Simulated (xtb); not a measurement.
**Frequency calculation of CH8FPSi2 (part 1 of 2)**

System: CH8FPSi2, SMILES C[Si@@H](F)[P@H][SiH3].
Method: GFN2-xTB (xtb 6.7.1 later snapshot).

The geometry was optimised with GFN2-xTB.

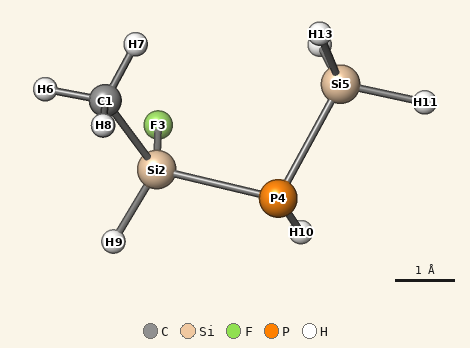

The structure as given in the input (ball-and-stick view, seen at a tilt; atoms are numbered from 1 in the order of the input).

Input (struc.xyz):
```
13

C      0.14760200     1.47492900     1.43531900
Si    -1.12324500     0.68832400     0.27428700
F     -0.97360400     1.45153300    -1.15209500
P     -0.77518800    -1.51057500     0.06989800
Si     1.10265800    -1.55187800    -1.14087200
H     -0.05843500     2.53176800     1.57271800
H      1.15525000     1.38104900     1.03823000
H      0.13004200     1.00073800     2.41129600
H     -2.51466900     0.95006700     0.62164400
H     -1.63114400    -1.65019300    -1.00478300
H      1.19271400    -2.89742600    -1.70782400
H      1.14896500    -0.55996100    -2.21638000
H      2.19905500    -1.30836500    -0.20143800
```

File .CHRG:
```
0
```

File .UHF:
```
0
```

File input.inp:
```
$hess
   step=0.0002
$end
```

Hardware: 1 thread of Arm Neoverse N1, 24 GiB of memory available, shared host.

Command:
```bash
xtb struc.xyz --hess --gfn 2 --input input.inp | tee xtb.out
```

The program's output:
```
* xtb version 6.7.1
   ID    Z sym.   atoms
    1    6 C      1
    2   14 Si     2, 5
    3    9 F      3
    4   15 P      4
    5    1 H      6-13

           -------------------------------------------------
          |                Calculation Setup                |
           -------------------------------------------------

          program call               : xtb struc.xyz --hess --gfn 2 --input input.inp
          coordinate file            : struc.xyz
          omp threads                :                     1

           -------------------------------------------------
          |                 G F N 2 - x T B                 |
           -------------------------------------------------

      * Hamiltonian:
        H0-scaling (s, p, d)           1.850000    2.230000    2.230000
        zeta-weighting                 0.500000
      * Dispersion:
        s8                             2.700000
        a1                             0.520000
        a2                             5.000000
        s9                             5.000000
      * Repulsion:
        kExp                           1.500000    1.000000
        rExp                           1.000000
      * Coulomb:
        alpha                          2.000000
        third order                    shell-resolved
        anisotropic                    true
        a3                             3.000000
        a5                             4.000000
        cn-shift                       1.200000
        cn-exp                         4.000000
        max-rad                        5.000000

          ...................................................
          :                      SETUP                      :
          :.................................................:
          :  # basis functions                  46          :
          :  # atomic orbitals                  43          :
          :  # shells                           21          :
          :  # electrons                        32          :
          :  max. iterations                   250          :
          :  Hamiltonian                  GFN2-xTB          :
          :  restarted?                      false          :
          :  GBSA solvation                  false          :
          :  PC potential                    false          :
          :  electronic temp.          300.0000000     K    :
          :  accuracy                    1.0000000          :
          :  -> integral cutoff          0.2500000E+02      :
          :  -> integral neglect         0.1000000E-07      :
          :  -> SCF convergence          0.1000000E-05 Eh   :
          :  -> wf. convergence          0.1000000E-03 e    :
          :  Broyden damping             0.4000000          :
          :  net charge                          0          :
          :  unpaired electrons                  0          :
          ...................................................

 iter      E             dE          RMSdq      gap      omega  full diag
   1    -16.9498497 -0.169498E+02  0.715E+00    4.68       0.0  T
   2    -17.1169065 -0.167057E+00  0.287E+00    4.23       1.0  T
   3    -17.1229331 -0.602663E-02  0.202E+00    4.38       1.0  T
   4    -17.1277600 -0.482689E-02  0.116E+00    4.39       1.0  T
   5    -17.1288910 -0.113102E-02  0.658E-01    4.40       1.0  T
   6    -17.1290528 -0.161755E-03  0.339E-01    4.43       1.0  T
   7    -17.1291296 -0.768060E-04  0.113E-01    4.40       1.0  T
   8    -17.1291372 -0.768833E-05  0.512E-02    4.40       1.0  T
   9    -17.1291407 -0.342018E-05  0.197E-02    4.40       1.4  T
  10    -17.1291408 -0.135827E-06  0.867E-03    4.40       3.2  T
  11    -17.1291409 -0.765274E-07  0.468E-03    4.40       5.9  T
  12    -17.1291409 -0.186526E-07  0.210E-03    4.40      13.2  T
  13    -17.1291409 -0.323083E-08  0.850E-04    4.40      32.6  T
  14    -17.1291409 -0.131755E-08  0.188E-04    4.40     147.5  T

   *** convergence criteria satisfied after 14 iterations ***

         #    Occupation            Energy/Eh            Energy/eV
      -------------------------------------------------------------
         1        2.0000           -0.8538122             -23.2334
       ...           ...                  ...                  ...
        10        2.0000           -0.4794875             -13.0475
        11        2.0000           -0.4555196             -12.3953
        12        2.0000           -0.4416181             -12.0170
        13        2.0000           -0.4383711             -11.9287
        14        2.0000           -0.4271291             -11.6228
        15        2.0000           -0.3966946             -10.7946
        16        2.0000           -0.3741424             -10.1809 (HOMO)
        17                         -0.2124085              -5.7799 (LUMO)
        18                         -0.2038090              -5.5459
        19                         -0.1903414              -5.1795
        20                         -0.1876047              -5.1050
        21                         -0.1750173              -4.7625
       ...                                ...                  ...
        43                          1.0910985              29.6903
      -------------------------------------------------------------
                  HL-Gap            0.1617338 Eh            4.4010 eV
             Fermi-level           -0.2932755 Eh           -7.9804 eV

 SCC (total)                   0 d,  0 h,  0 min,  0.014 sec
 SCC setup                      ...        0 min,  0.000 sec (  0.757%)
 Dispersion                     ...        0 min,  0.000 sec (  0.396%)
 classical contributions        ...        0 min,  0.000 sec (  0.094%)
 integral evaluation            ...        0 min,  0.002 sec ( 12.639%)
 iterations                     ...        0 min,  0.008 sec ( 58.948%)
 molecular gradient             ...        0 min,  0.004 sec ( 26.395%)
 printout                       ...        0 min,  0.000 sec (  0.665%)

         :::::::::::::::::::::::::::::::::::::::::::::::::::::
         ::                     SUMMARY                     ::
         :::::::::::::::::::::::::::::::::::::::::::::::::::::
         :: total energy             -16.991468860758 Eh    ::
         :: gradient norm              0.000035451347 Eh/a0 ::
         :: HOMO-LUMO gap              4.401001362872 eV    ::
         ::.................................................::
         :: SCC energy               -17.129117295472 Eh    ::
         :: -> isotropic ES            0.043087480394 Eh    ::
         :: -> anisotropic ES          0.000875930382 Eh    ::
         :: -> anisotropic XC          0.004417813301 Eh    ::
         :: -> dispersion             -0.009640204599 Eh    ::
         :: repulsion energy           0.137648434715 Eh    ::
         :: add. restraining           0.000000000000 Eh    ::
         :: total charge              -0.000000000000 e     ::
         :::::::::::::::::::::::::::::::::::::::::::::::::::::

           -------------------------------------------------
          |                Numerical Hessian                |
           -------------------------------------------------
step length          :   0.00020
SCC accuracy         :   0.30000
Hessian scale factor :   1.00000
frozen atoms in %    :   0.00000    0
RMS gradient         :   0.00004
estimated CPU  time      0.01 min

writing file <hessian>, containing the non-mass-weighted Hessian matrix in atomic units (Eₕ/Bohr²).

 projected vibrational frequencies (cm⁻¹)
eigval :       -0.00    -0.00    -0.00    -0.00     0.00     0.00
eigval :       29.94    85.78    87.87    97.76   131.19   185.99
eigval :      229.67   429.71   468.14   496.02   516.28   603.69
eigval :      654.97   659.44   731.29   740.04   762.49   770.85
eigval :      790.69   797.90   831.93   840.69  1369.17  1473.62
eigval :     1476.20  2252.03  2258.36  2267.13  2295.52  2336.01
eigval :     3027.95  3045.19  3051.53
           -------------------------------------------------
          |                Property Printout                |
           -------------------------------------------------

    * Orbital Energies and Occupations

         #    Occupation            Energy/Eh            Energy/eV
      -------------------------------------------------------------
         1        2.0000           -0.8538120             -23.2334
       ...           ...                  ...                  ...
         4        2.0000           -0.6126852             -16.6720
         5        2.0000           -0.5744565             -15.6318
         6        2.0000           -0.5161618             -14.0455
         7        2.0000           -0.5136359             -13.9767
         8        2.0000           -0.5037799             -13.7085
         9        2.0000           -0.4822691             -13.1232
        10        2.0000           -0.4794873             -13.0475
        11        2.0000           -0.4555194             -12.3953
        12        2.0000           -0.4416180             -12.0170
        13        2.0000           -0.4383710             -11.9287
        14        2.0000           -0.4271290             -11.6228
        15        2.0000           -0.3966943             -10.7946
        16        2.0000           -0.3741419             -10.1809 (HOMO)
        17                         -0.2124084              -5.7799 (LUMO)
        18                         -0.2038088              -5.5459
        19                         -0.1903412              -5.1794
        20                         -0.1876046              -5.1050
        21                         -0.1750171              -4.7625
        22                         -0.1600907              -4.3563
        23                         -0.1448592              -3.9418
        24                         -0.1132399              -3.0814
        25                         -0.0894063              -2.4329
        26                         -0.0729691              -1.9856
        27                         -0.0330082              -0.8982
       ...                                ...                  ...
        43                          1.0910986              29.6903
      -------------------------------------------------------------
                  HL-Gap            0.1617335 Eh            4.4010 eV
             Fermi-level           -0.2932752 Eh           -7.9804 eV

     #   Z          covCN         q      C6AA      α(0)
     1   6          3.651    -0.200    24.810     7.154
     2  14          3.433     0.556   102.697    19.809
     3   9          0.705    -0.275    12.054     4.100
     4  15          2.835    -0.391   179.129    24.056
     5  14          3.688     0.462    98.179    18.981
     6   1          0.925     0.040     2.444     2.445
     7   1          0.925     0.048     2.346     2.395
     8   1          0.925     0.038     2.478     2.462
     9   1          0.920    -0.051     4.125     3.176
    10   1          0.977     0.010     2.877     2.651
    11   1          0.918    -0.080     4.914     3.467
    12   1          0.918    -0.068     4.574     3.345
    13   1          0.918    -0.088     5.158     3.552

 Mol. C6AA /au·bohr⁶  :       3178.173663
 Mol. C8AA /au·bohr⁸  :     129400.696627
 Mol. α(0) /au        :         97.591582

Wiberg/Mayer (AO) data.
largest (>0.10) Wiberg bond orders for each atom

 ---------------------------------------------------------------------------
     #   Z sym  total        # sym  WBO       # sym  WBO       # sym  WBO
```
